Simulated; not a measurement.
```xyz
5
charge 0, multiplicity 2
C     0.2219    0.1622    0.7210
C    -0.4729   -0.1185   -0.3406
F    -1.1470    0.7773   -1.0436
Cl   -0.6254   -1.7008   -0.9992
H     0.8368   -0.3218    1.4554
```

Work out the structure from the coordinates.

It has 5 atoms: 2 carbon, 1 hydrogen, 1 chlorine and 1 fluorine (C₂HClF). The point group is Cs. It is an open-shell species. All atoms lie on one plane. Coordination: 1 C bent; 1 C trigonal planar.

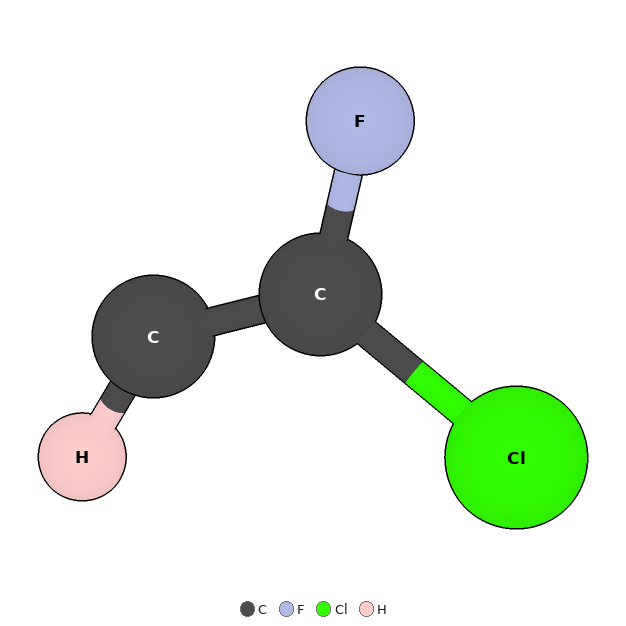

Simulated data, not a measurement (program: the program).

Timing: the wB97M-V/def2-TZVPP run behind this (5 atoms in its input) took 9.5 s on 2 threads of Arm Neoverse V2. The host was shared, so the time is rough. The program was a development build.
